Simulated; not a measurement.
# Band gap in an electric field: AlCl₃ bilayer, AB

Runs of an AlCl₃ bilayer, AB, by PBE; each point is a run of its own.

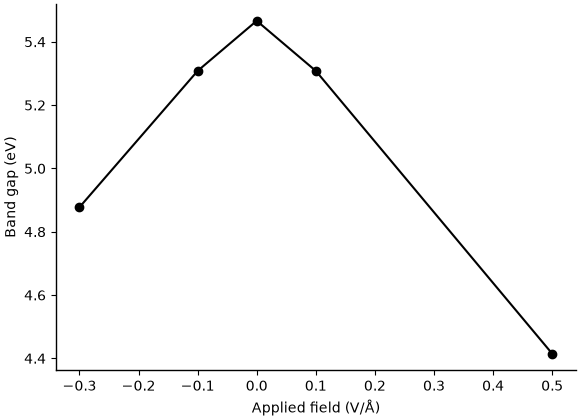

Without a field the gap is 5.47 eV; at 0.5 V/Å it is 4.41 eV.

Values given without a source come from calculations.

Wall times in the study that this comes from, which may hold more runs than are used here (PBE-D4, AlCl3, 16 atoms, k-mesh 12×12×1, cutoff 420 eV), all on 4 threads of Intel Xeon Platinum 8488C (Sapphire Rapids), shared host:

| run | runs | wall time |
| --- | --- | --- |
| SCF, bands and DOS | 2 | 77 to 80 s each |
| SCF and bands | 3 | 50 to 55 s each |
